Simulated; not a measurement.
# 1T-NiCl2 monolayer in a perpendicular field, part 2 of 3

What dipole does a perpendicular field induce in the 1T-NiCl2 monolayer, and does the gap follow? A positive field points along +c.

Plane-wave DFT, PBE-D3(BJ), built-in PAW.

So far. Step 2 (Relaxing the slab): The lattice constant a goes from 3.500 to 3.452 Å.

## 3. Single point, field 0

A sawtooth potential applies the field, turning back in the middle of the vacuum. With the dipole correction the typed value is the field outside the slab. The induced dipole is small, so the SCF threshold is tight.

The cell differs from the one that the last finished run ended in (c 34.629 → 20.633 Å).

The input, input.yaml:

```yaml
crystal:
  lattice:
    - [3.4522873014, 0.0, 0.0]
    - [-1.7261436507, 2.9897685042, 0.0]
    - [0.0, 0.0, 20.6332999108]
  atoms:
    - { symbol: Cl, position: [0.6666666667, 0.3333333333, 0.4361881056], spin: 0.21 }
    - { symbol: Ni, position: [0.0, 0.0, 0.5], spin: 1.47 }
    - { symbol: Cl, position: [0.3333333333, 0.6666666667, 0.5638118944], spin: 0.21 }
magnetization:
  spin_polarized: true
kpoints:
  mp_grid: { grid: [18, 18, 1] }
  band_path:
    path: [[0, 0, 0], [0.5, 0, 0], [0.33333333, 0.33333333, 0], [0, 0, 0]]
    npoints: 16
hamiltonian:
  xc: pbe
  dispersion: d3bj
scf:
  occupations: { method: fermi_dirac, width: 0.02585 }
  convergence: { dr2_threshold: 1.0e-10 }
efield:
  axis: 3
  dipole_correction: true
  ramp_position: 0.97
  ramp_width: 0.06
  amplitude: 0
output:
  dos: { projected: true, e_range: [-6, 5] }
  write_potential: true
  write_density: true
  volumetric_format: npy
  elf: true
```

Run with:

```bash
$ dft run input.yaml --threads 2 --pin off --max-ram 3072MiB --backend cpu --events-out ev --progress --plain --runs-dir out
```

Numbers of over 12 decimals in the logs are rounded to 6 here.

Log:

```text
[...]
Crystal: 3 atoms, lattice volume = 212.967 Å³
Basis set: ecut = 420 eV, 4101 PW (Γ)
Bands: 21, of which v1, the nominal top of the filled ones, is band 16 counted from 1 (15 counted from 0)
Symmetry: 6 space group operations
k-points: 37 of 324 (time reversal used)
[...]
Starting moments: Σ|m| = 1.89 μB on 3 of 3 sites
[...]
SCF iter   1: F=—  HF=-7999.103624 eV  |F-HF|=—  |Δ(HF+E_count)|=         —  Δρ=2.26e-2 (↑1.73e-2 ↓2.26e-2)  dr2=6.64e-1  dr2_m=3.75e-1  M=2.000 μB ∫|m|=2.020 μB  β_m=1.00  ethr=2.06e-3  p=0.000 e·Å  D=2.32e-14 V/Å  ΔV_dip=-0.00 eV  dr2_dipole=2.39e-11  V_vac-E_F(+/−)=5.59/5.59 eV  ⟨swp⟩=1.0  Hψ=12153  notcnv=0
[...]
efield: sawtooth ramp at fractional position 0.9700 (set: `efield.ramp_position`, or a place that a band, a saddle search or an elastic batch's reference lends), width 0.0600; the density the first Hamiltonian is built on has a dipole p = 0.000 e·Å; the dipole correction subtracts the counter field D = 2.32e-14 V/Å, which shifts the + side's vacuum level by -0.00 eV against the − side's; the planar-averaged density in the ramp window peaks in size at 6.0e-6 e/Å³
[...]
SCF iter   2: F=—  HF=-8000.068463 eV  |F-HF|=—  |Δ(HF+E_count)|=   9.65e-1  Δρ=1.03e-2 (↑7.86e-3 ↓1.03e-2)  dr2=1.58e-1  dr2_m=1.11e-2  M=2.000 μB ∫|m|=2.059 μB  β_m=1.00  ethr=2.06e-3  p=0.000 e·Å  D=1.91e-6 V/Å  ΔV_dip=-0.00 eV  dr2_dipole=4.94e-11  V_vac-E_F(+/−)=5.12/5.12 eV  ⟨swp⟩=3.6  Hψ=3693  notcnv=0  defer=6  κ⁻¹=1.0e0(r=1)
density mixer auto → broyden: gapped, with few screened modes (density of states about μ 0.67 of a free-electron gas's, 12 screened modes)
SCF iter   3: F=—  HF=-8000.536745 eV  |F-HF|=—  |Δ(HF+E_count)|=         —  Δρ=1.05e-2 (↑6.16e-3 ↓1.05e-2)  dr2=1.89e-1  dr2_m=2.83e-2  M=2.000 μB ∫|m|=2.065 μB  β_m=1.00  ethr=4.93e-4  p=-0.000 e·Å  D=-8.00e-7 V/Å  ΔV_dip=0.00 eV  dr2_dipole=7.51e-12  V_vac-E_F(+/−)=4.72/4.72 eV  ⟨swp⟩=2.4  Hψ=2773  notcnv=0  defer=43  κ⁻¹=1.0e0(r=1)
[...]
SCF iter  18: F=-8001.171873 eV  HF=-8001.171873 eV  |F-HF|=3.64e-12  |Δ(HF+E_count)|=  7.82e-11  Δρ=1.50e-8 (↑1.04e-8 ↓1.50e-8)  dr2=6.09e-13  dr2_m=5.37e-14  M=2.000 μB ∫|m|=2.067 μB  ethr=1.00e-12  p=-0.000 e·Å  D=-8.21e-9 V/Å  ΔV_dip=0.00 eV  dr2_dipole=8.17e-16  V_vac-E_F(+/−)=5.98/5.98 eV  ⟨swp⟩=4.7  Hψ=4694  notcnv=0
SCF 1 converged in 18 iterations: F = -8001.171873 eV  dr2 = 6.09e-13
[...]
this state was not tested for a lower state beside it, because the mixer in use, unlike msr1, does not test its closes by its own steps (another_mixer; see scf.mixing.algorithm and scf.lower_state_search)
NSCF: frozen V_eff on 49 k-points
efield: sawtooth ramp at fractional position 0.9700 (kept from the solve that this one continues, or follows in the run), width 0.0600; the density the first Hamiltonian is built on has a dipole p = -0.000 e·Å; the dipole correction subtracts the counter field D = -8.21e-9 V/Å, which shifts the + side's vacuum level by +0.00 eV against the − side's; the planar-averaged density in the ramp window peaks in size at 1.5e-5 e/Å³
SCF converged after 18 iterations
Magnetization: 2.0000 μB (17.0000 up, 15.0000 down)
Absolute magnetization: 2.0662 μB (∫|ρ↑−ρ↓|, with the PAW one-centre terms)
[...]
Per-site moments (μB) at R_I (Å): [(0.210632, 0.985377), (1.474336, 0.985377), (0.210632, 0.985377)]
Free energy (F): -8001.171873 eV
[...]
Internal energy: -8001.171873 eV  (E = F + TS)
E sigma→0 (E₀):  -8001.171873 eV
Fermi energy:    -2.614383 eV
Dipole field:    D = 0.000000 V/Å  (p = 0.000000 e·Å, saw-weighted, corrected)
Work function:   Φ+ = 5.9834 eV   Φ− = 5.9834 eV
Levels:          The Fermi level and band energies are counted from a zero that moves with the ramp; work functions are not
[...]
--- Band table (eV; the first three rows and the last of 74) ---
  k-point 0 ↑: bands = [... 12 lower, -4.8008, -4.8008, -4.5353, -3.1810, -3.1810, 1.6932, 2.8606, 3.2238, ... 1 higher]
  k-point 1 ↑: bands = [... 12 lower, -4.8481, -4.7053, -4.4478, -3.2734, -3.2040, 1.8097, 2.9418, 3.3364, ... 1 higher]
  k-point 2 ↑: bands = [... 12 lower, -4.8797, -4.5706, -4.3524, -3.5062, -3.2634, 2.1222, 3.1154, 3.4843, ... 1 higher]
  k-point 36 ↓: bands = [... 12 lower, -3.9306, -3.6441, -3.6441, -1.8390, -1.8390, 3.4547, 5.5586, 5.5586, ... 1 higher]
```

The job ended after 40 s (2 threads of Arm Neoverse V1, shared host; peak memory 0.67 GiB).

Numbers from this step:

| Quantity | Value |
| --- | --- |
| gap on the k-mesh | 1.173 eV |
| dipole along the normal | 3.42e-8 e·Å |
| gap along the path | 1.173 eV |
| ionisation energy, upper face | 6.550 eV |
| electron affinity, upper face | 5.377 eV |
| gap, the smaller of path and mesh | 1.173 eV |

Running mean over a fixed 2.7 Å (it still follows the layers) of the planar mean; the ramp of the sawtooth is left out. Electron's electrostatic potential energy less the Fermi level against z:

| z (Å) | electron's electrostatic potential energy less the Fermi level (eV) |
| --- | --- |
| 3 | 5.98 |
| 4 | 5.98 |
| 5 | 5.98 |
| 6 | 5.96 |
| 7 | 5.42 |
| 8 | 1.46 |
| 9 | -3.22 |
| 10 | -6.54 |
| 11 | -5.93 |
| 12 | -1.24 |
| 13 | 3.14 |
| 14 | 5.82 |
| 15 | 5.98 |
| 16 | 5.98 |
| 17 | 5.98 |

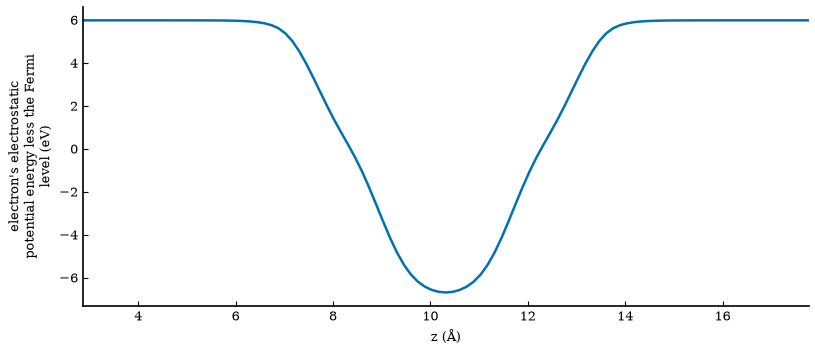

Electron's electrostatic potential energy less the Fermi level, plotted against z.

The density of states has structure finer than the step of the table below, so its rows give means over 0.5 eV, whole bins alone (the curve runs from -6 to 2.6 eV). Peaks (eV: height): total -5.23: 11.4, -4.29: 9.62, -3.57: 10.2, -2.25: 12.0, -1.84: 10.3, -1.12: 15.7, 0.92: 11.4; up -5.23: 10.3, -4.65: 7.34, -4.59: 6.89, -4.29: 9.02, -2.17: 7.79, -1.84: 10.3, -1.70: 7.35; down -3.57: 8.89, -2.25: 5.57, -1.37: 8.37, -1.29: 7.02, -1.12: 12.4, 0.70: 6.93, 0.92: 11.4.

Density of states against energy, zero at the Fermi level of the run, which the smearing sets inside the gap; means over each step; values in states/eV a cell:

| energy (eV) | total | up | down |
| --- | --- | --- | --- |
| -5.5 | 2.35 | 1.36 | 0.986 |
| -5.0 | 3.64 | 1.69 | 1.95 |
| -4.5 | 3.71 | 3.03 | 0.673 |
| -4.0 | 2.40 | 1.13 | 1.27 |
| -3.5 | 4.99 | 1.77 | 3.22 |
| -3.0 | 2.77 | 0.918 | 1.85 |
| -2.5 | 2.87 | 1.55 | 1.32 |
| -2.0 | 5.10 | 4.75 | 0.347 |
| -1.5 | 2.64 | 0.709 | 1.93 |
| -1.0 | 7.48 | 3.60 | 3.87 |
| -0.5 | 0.323 | 0.323 | 0 |
| 0.0 | 0 | 0 | 0 |
| 0.5 | 1.23 | 0 | 1.23 |
| 1.0 | 2.73 | 0 | 2.73 |
| 1.5 | 0 | 0 | 0 |

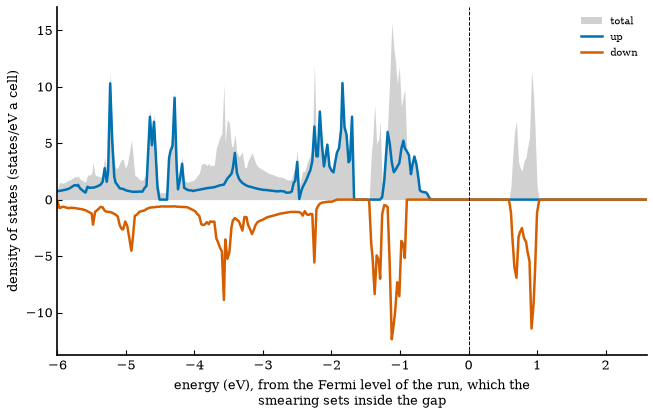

Density of states, plotted against energy. Down spins are drawn negative.

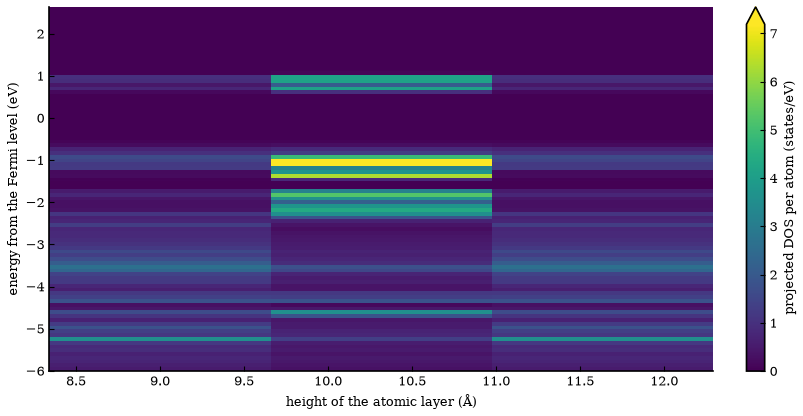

Projected DOS per atom over height of the atomic layer and energy from the Fermi level. Layers: Cl Ni Cl from below.

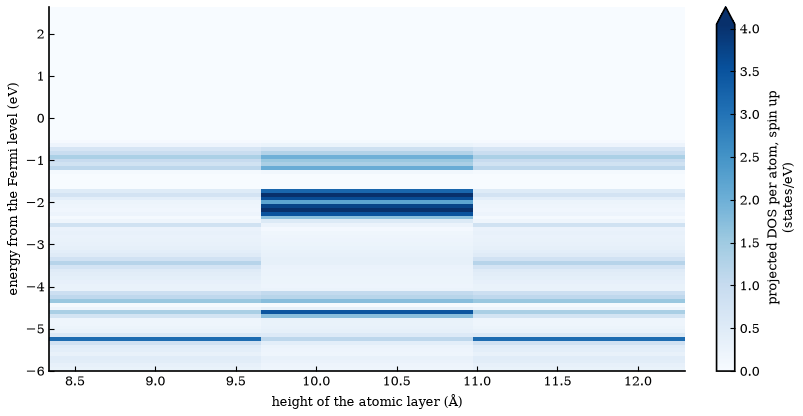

Projected DOS per atom, spin up over height of the atomic layer and energy from the Fermi level. Layers: Cl Ni Cl from below.

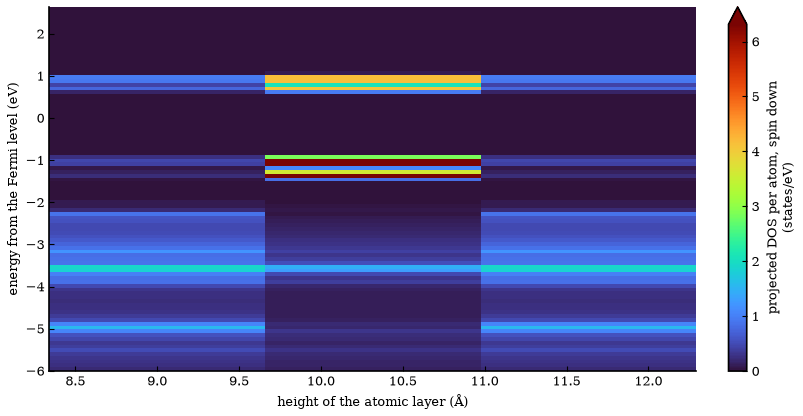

Projected DOS per atom, spin down over height of the atomic layer and energy from the Fermi level. Layers: Cl Ni Cl from below.

Deep bands are left out, so band numbers here count from the lowest band kept and differ from the log's. The electronic bands at the labelled points (eV, zero at the Fermi level of the run, which the smearing sets inside the gap; # counts the bands kept):

| point | up #8 | up #9 | up #10 | up #11 | down #8 | down #9 | down #10 | down #11 |
| --- | --- | --- | --- | --- | --- | --- | --- | --- |
| Γ | -2.19 | -1.92 | -0.57 | -0.57 | -1.43 | -1.12 | 1.03 | 1.03 |
| M | -2.16 | -1.95 | -0.85 | -0.72 | -1.16 | -1.08 | 0.97 | 0.99 |
| K | -1.87 | -1.87 | -1.14 | -1.14 | -1.03 | -1.03 | 0.78 | 0.78 |
| Γ | -2.19 | -1.92 | -0.57 | -0.57 | -1.43 | -1.12 | 1.03 | 1.03 |

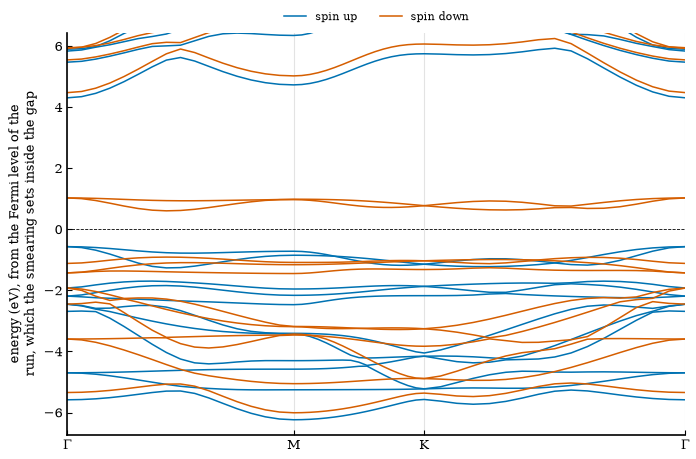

Electronic bands along the path; the two colours are the two spins.

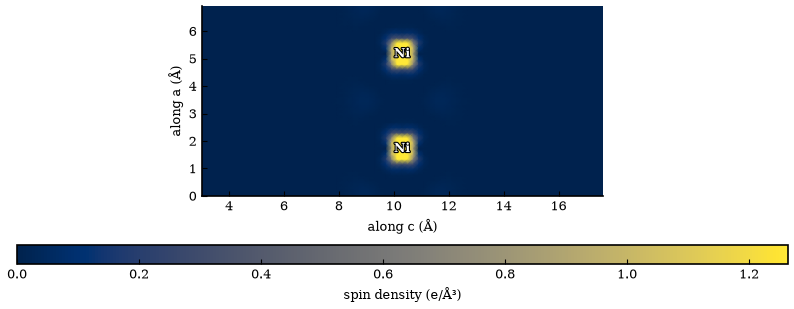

Spin density in the ca plane at fractional y = 0.000, with atoms of Ni within 0.2 Å of it. The map starts off the cell's origin, so that atoms lie inside it. The far vacuum is left out of the map.

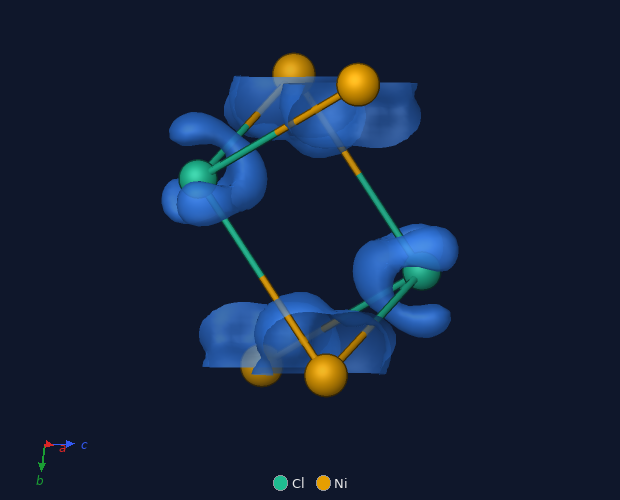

Surface of spin density = 0.088 e/Å³, which holds about 70 % of the integral of its size.

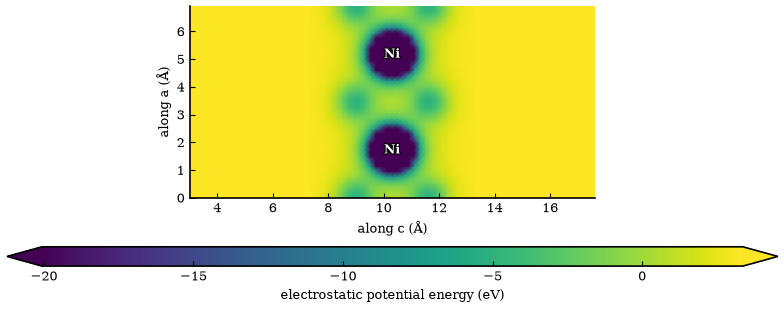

Electrostatic potential energy in the ca plane at fractional y = 0.000, with atoms of Ni within 0.2 Å of it. With pseudopotentials it is smooth inside the atoms' cores, unlike the true potential. The map starts off the cell's origin, so that atoms lie inside it. The far vacuum is left out of the map.

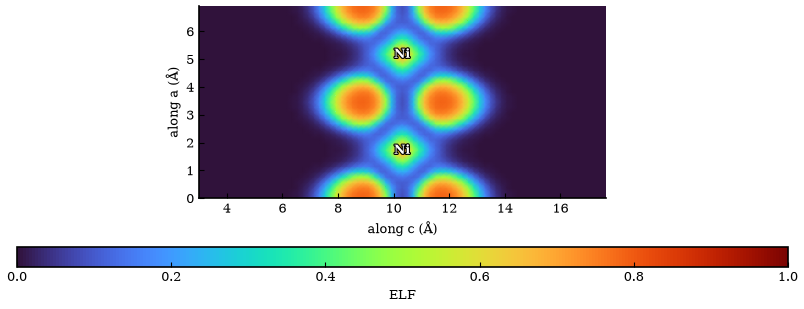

ELF in the ca plane at fractional y = 0.000, with atoms of Ni within 0.2 Å of it. It is the smooth field of the valence electrons, not physical close to the nuclei. The map starts off the cell's origin, so that atoms lie inside it. The far vacuum is left out of the map.

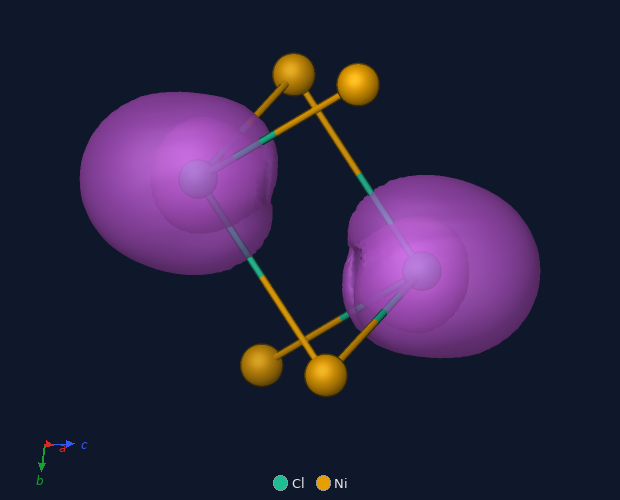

Surface of ELF = 0.83.

The gap is 1.17 eV, with the valence edge 6.55 eV and the conduction edge 5.38 eV under the upper vacuum level.

[end of part 2 of 3]

[Logs are printed without paths, hosts, clocks, repeated set-up lines and the standing remarks that a program may print on its own settings, such as how far it seeks lower states.]

[Hosts, paths, dates, database ids (printed as entryN), source tags and the programs' standing remarks are cut or masked in the printed files.]

[Maps of the electrostatic potential energy from the program leave out the sawtooth potential of an applied field or a dipole correction, so their vacuum need not be flat; planar profiles and work functions include it.]
